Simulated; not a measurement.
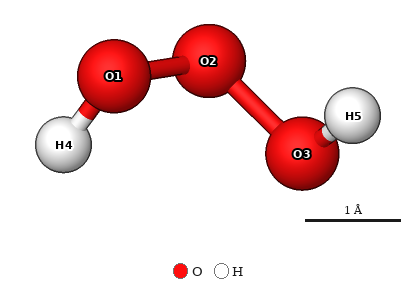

The starting structure (ball-and-stick view, seen at a tilt; atoms are numbered from 1 in the order of the input). Bond lengths as drawn: H–O 0.97 Å and O–O 1.40 Å.

Geometry relaxation, with input and output: H2O3

System: H2O3, SMILES OOO.
Method: HF/pc-1, RHF.

The geometry comes from this level: PBE0-D4/def2-TZVP. Figures and captions count atoms from 1; the log counts them from 0 in places.

What the program printed
```
The last accepted step is kept in runs//last_step.txt (removed where the run ends without a failure and the disk answers)
Functional definition: HF
  name "HF"
  exchange = exact_x
  correlation = 0
532 factors; integrals over basis functions are off by at most 2.7e-4 eV
mean field evaluation 1: about -6133.8363 eV, gradient 2.9e1 eV
mean field evaluation 2: about -6133.8371 eV, gradient 2.9e1 eV
mean field evaluation 4: about -6135.4576 eV, gradient 3.8e0 eV
mean field evaluation 8: about -6135.5013 eV, gradient 2.5e-2 eV
mean field -6135.50119241 eV, -225.4755100291 hartree, gradient 2.0e-5 eV, S^2 0.000000; 0 other end points of the search recorded, 0 dependent functions left out
the calculation of the forces begins
reference -6135.50119241 eV, -225.4755100291 hartree; 13, 13 occupied and 39, 39 virtual orbitals, 532 factors
relax step   1: F+E_penalty+E_count = -6135.50119241 eV  Δ(F+E_penalty+E_count) = +0.000e0 eV  max|allowed force component| = 1.092e0 eV/Å  Δτ_max = 0.0000 Å  (28 SCF iters, accepted)
these checks for a lower state are left out or cut short: starts, cluster_reference, orbital_swaps, neighbouring_geometries, increment
532 factors; integrals over basis functions are off by at most 2.5e-4 eV
mean field evaluation 16: about -6135.5390 eV, gradient 1.4e-5 eV
mean field -6135.53898846 eV, -225.4768990082 hartree, gradient 1.4e-5 eV, S^2 0.000000; 0 other end points of the search recorded, 0 dependent functions left out
the calculation of the forces begins
reference -6135.53898846 eV, -225.4768990082 hartree; 13, 13 occupied and 39, 39 virtual orbitals, 532 factors
relax step   2: F+E_penalty+E_count = -6135.53898846 eV  Δ(F+E_penalty+E_count) = -3.780e-2 eV  max|allowed force component| = 4.751e-1 eV/Å  Δτ_max = 0.0219 Å  (26 SCF iters, accepted)
these checks for a lower state are left out or cut short: starts, cluster_reference, orbital_swaps, neighbouring_geometries, increment
532 factors; integrals over basis functions are off by at most 2.5e-4 eV
mean field -6135.54594191 eV, -225.4771545426 hartree, gradient 2.3e-5 eV, S^2 0.000000; 0 other end points of the search recorded, 0 dependent functions left out
the calculation of the forces begins
reference -6135.54594191 eV, -225.4771545426 hartree; 13, 13 occupied and 39, 39 virtual orbitals, 532 factors
relax step   3: F+E_penalty+E_count = -6135.54594191 eV  Δ(F+E_penalty+E_count) = -6.953e-3 eV  max|allowed force component| = 4.933e-2 eV/Å  Δτ_max = 0.0087 Å  (25 SCF iters, accepted)
these checks for a lower state are left out or cut short: starts, cluster_reference, orbital_swaps, neighbouring_geometries, increment
532 factors; integrals over basis functions are off by at most 2.5e-4 eV
mean field -6135.54613623 eV, -225.4771616837 hartree, gradient 1.9e-5 eV, S^2 0.000000; 0 other end points of the search recorded, 0 dependent functions left out
the calculation of the forces begins
reference -6135.54613623 eV, -225.4771616837 hartree; 13, 13 occupied and 39, 39 virtual orbitals, 532 factors
relax step   4: F+E_penalty+E_count = -6135.54613623 eV  Δ(F+E_penalty+E_count) = -1.943e-4 eV  max|allowed force component| = 1.345e-2 eV/Å  Δτ_max = 0.0027 Å  (26 SCF iters, accepted)
these checks for a lower state are left out or cut short: starts, cluster_reference, orbital_swaps, neighbouring_geometries, increment
532 factors; integrals over basis functions are off by at most 2.5e-4 eV
mean field -6135.54615531 eV, -225.4771623850 hartree, gradient 3.2e-5 eV, S^2 0.000000; 0 other end points of the search recorded, 0 dependent functions left out
the calculation of the forces begins
reference -6135.54615531 eV, -225.4771623850 hartree; 13, 13 occupied and 39, 39 virtual orbitals, 532 factors
relax step   5: F+E_penalty+E_count = -6135.54615531 eV  Δ(F+E_penalty+E_count) = -1.908e-5 eV  max|allowed force component| = 1.028e-3 eV/Å  Δτ_max = 0.0014 Å  (18 SCF iters, accepted)
532 factors; integrals over basis functions are off by at most 2.5e-4 eV
mean field evaluation 32: about -6135.5462 eV, gradient 3.2e-5 eV
```

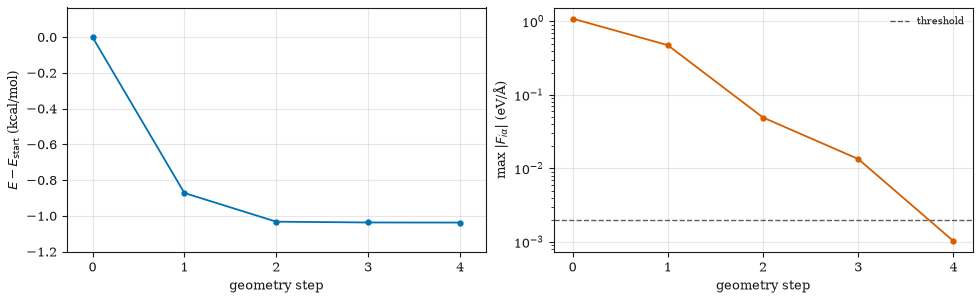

Progress of the relaxation, step by step (the first geometry is step 0 here and step 1 in the log).

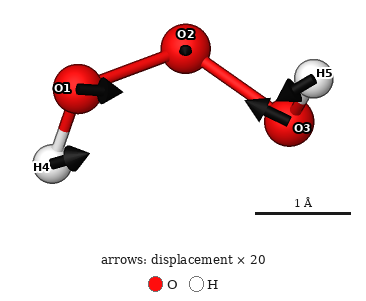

The starting structure with the displacements as black arrows, magnified 20 times (ball-and-stick view, seen at a tilt). The two geometries are laid on each other by the best rigid fit. After 4 geometry steps the energy has fallen by 1.04 kcal/mol. The largest force component goes from 1.1 to 0.001 eV/Å. The largest moves after the best rigid fit, 0.026 Å, are those of O1 and O3. By element the largest moves are O 0.026 Å, H 0.025 Å. Among the contacts that change: O1–O2 1.402 → 1.375 Å, O1–H4 0.969 → 0.952 Å. (Atoms are counted from 1 in the order of the input.)

```
mean field -6135.54615531 eV, -225.4771623850 hartree, gradient 3.2e-5 eV, S^2 0.000000; 1 other end points of the search recorded, 0 dependent functions left out
the calculation of the forces begins
reference -6135.54615531 eV, -225.4771623850 hartree; 13, 13 occupied and 39, 39 virtual orbitals, 532 factors
Total energy: -6135.54615531 eV, -225.4771623850 hartree
Atom 0 at    -0.174921     1.063375    -0.266217 Å, force     0.000241    -0.000949     0.001028 eV/Å
Atom 1 at     0.627609    -0.044444    -0.407499 Å, force     0.000308    -0.000022    -0.000200 eV/Å
Atom 2 at     0.066443    -1.055694     0.336640 Å, force    -0.000744     0.000984    -0.000702 eV/Å
Atom 3 at    -0.881083     0.909554    -0.885887 Å, force    -0.000205    -0.000223    -0.000505 eV/Å
Atom 4 at     0.361932    -0.872791     1.222953 Å, force     0.000400     0.000210     0.000380 eV/Å
Dipole moment:    -0.209150     0.014811     0.135797 e Å
```

Trajectory as extended XYZ (Å, eV, eV/Å), 5 frames, from step=1 to step=5
```
5
Properties=species:S:1:pos:R:3:forces:R:3 step=1 energy=-6135.50119
O    -0.1811    1.0890   -0.2661   -0.1889  -1.0918  -0.6500
O     0.6315   -0.0447   -0.4101   -0.7448   0.0526   0.4837
O     0.0613   -1.0805    0.3439    0.6244   1.0612   0.3678
H    -0.8883    0.9210   -0.9064    0.6381   0.2026   0.6207
H     0.3765   -0.8847    1.2387   -0.3288  -0.2246  -0.8221
5
Properties=species:S:1:pos:R:3:forces:R:3 step=2 energy=-6135.53899
O    -0.1787    1.0711   -0.2627    0.1421  -0.4293  -0.2203
O     0.6332   -0.0448   -0.4112   -0.4751   0.0336   0.3085
O     0.0609   -1.0628    0.3391    0.3003   0.3981  -0.0669
H    -0.8809    0.9089   -0.8896    0.1162   0.0711   0.1353
H     0.3655   -0.8724    1.2243   -0.0835  -0.0734  -0.1566
5
Properties=species:S:1:pos:R:3:forces:R:3 step=3 energy=-6135.54594
O    -0.1745    1.0638   -0.2648    0.0148  -0.0237   0.0003
O     0.6272   -0.0444   -0.4073    0.0269  -0.0019  -0.0175
O     0.0652   -1.0561    0.3357    0.0080   0.0221  -0.0152
H    -0.8793    0.9063   -0.8841   -0.0445   0.0285  -0.0171
H     0.3613   -0.8696    1.2204   -0.0052  -0.0250   0.0493
5
Properties=species:S:1:pos:R:3:forces:R:3 step=4 energy=-6135.54614
O    -0.1748    1.0634   -0.2656    0.0067  -0.0063  -0.0029
O     0.6277   -0.0445   -0.4076    0.0013  -0.0001  -0.0008
O     0.0660   -1.0557    0.3363    0.0060   0.0054  -0.0053
H    -0.8806    0.9085   -0.8852   -0.0122   0.0085  -0.0044
H     0.3617   -0.8717    1.2221   -0.0017  -0.0076   0.0135
5
Properties=species:S:1:pos:R:3:forces:R:3 step=5 energy=-6135.54615
O    -0.1749    1.0634   -0.2662    0.0002  -0.0009   0.0010
O     0.6276   -0.0444   -0.4075    0.0003   0.0000  -0.0002
O     0.0664   -1.0557    0.3366   -0.0007   0.0010  -0.0007
H    -0.8811    0.9096   -0.8859   -0.0002  -0.0002  -0.0005
H     0.3619   -0.8728    1.2230    0.0004   0.0002   0.0004
```

This output came from the following input.

Input file
```yaml
basis:
  gaussian:
    orbitals: pc-1.json
crystal:
  periodic: [false, false, false]
  atoms:
    - symbol: O
      position_ang: [-0.181130, 1.089000, -0.266140]
    - symbol: O
      position_ang: [0.631550, -0.044720, -0.410060]
    - symbol: O
      position_ang: [0.061330, -1.080520, 0.343910]
    - symbol: H
      position_ang: [-0.888310, 0.920970, -0.906370]
    - symbol: H
      position_ang: [0.376540, -0.884730, 1.238650]
hamiltonian:
  xc: hf
relax:
  f_tol: 0.002
```

Command:
```bash
dft run input.yaml --threads 1 --pin off --max-ram 2610MiB --events-out events.jsonl --progress --plain --runs-dir runs
```

Results in brief

| quantity | value |
| --- | --- |
| outcome | converged |
| total energy | −225.477162 hartree |
| basis functions | 52 |
| largest force | 0.001 eV/Å |
| SCF solution under orbital rotations | stable |
| dipole moment | 1.20 D |
| hardware | 1 thread of Intel Xeon @ 2.50GHz (Skylake/Cascade Lake), 32 GiB of memory available, shared host |
| wall time | 2.9 s |
| peak memory | 0.1 GiB |
